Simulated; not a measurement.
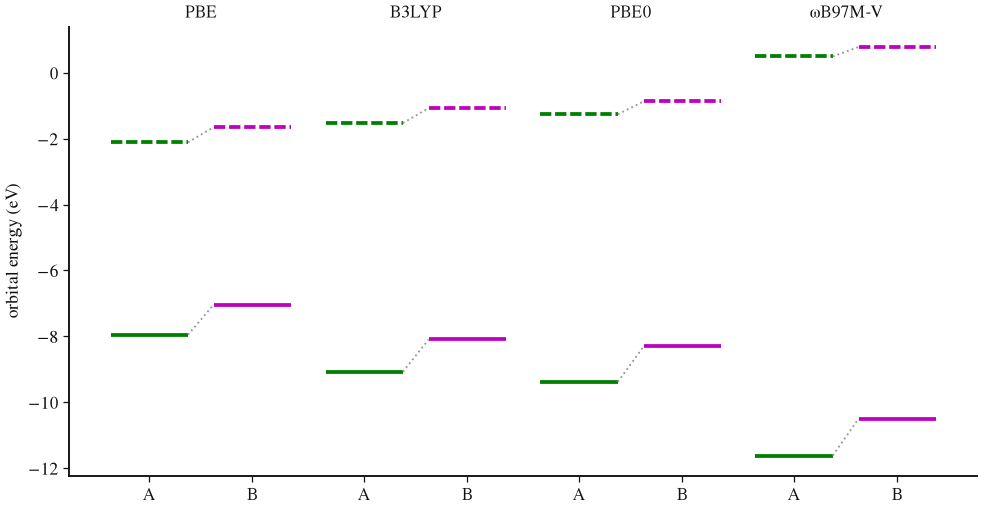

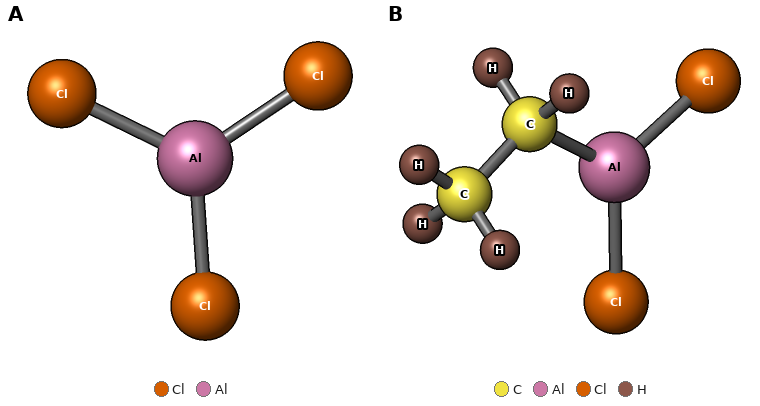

One change: A, AlCl₃ (SMILES [Cl][Al]([Cl])[Cl]), becomes B, C₂H₅AlCl₂ (SMILES C[CH2][Al]([Cl])[Cl]). Cl on Al is replaced by C₂H₅. HOMO (solid) and LUMO (dashed) computed in def2-TZVPP at PBE0-D4/def2-TZVP geometries, both minima by their frequencies, gas phase. Empty levels above zero depend strongly on the basis.

What does the change do to HOMO and LUMO?

PBE: the HOMO rises by 0.92 eV, the LUMO rises by 0.46 eV, and the separation goes from 5.84 to 5.39 eV. B3LYP: the HOMO rises by 0.98 eV, the LUMO rises by 0.46 eV, and the separation goes from 7.55 to 7.02 eV. PBE0: the HOMO rises by 1.08 eV, the LUMO rises by 0.39 eV, and the separation goes from 8.12 to 7.44 eV. ωB97M-V: the HOMO rises by 1.12 eV, the LUMO rises by 0.29 eV, and the separation goes from 12.11 to 11.28 eV.

Do the functionals agree on the effect?

They agree on the direction for both levels; the HOMO shift lies between 0.92 and 1.12 eV and the LUMO shift between 0.29 and 0.46 eV, while the separations themselves differ by up to 6.3 eV between functionals.

Note: one conformer of each flexible molecule.
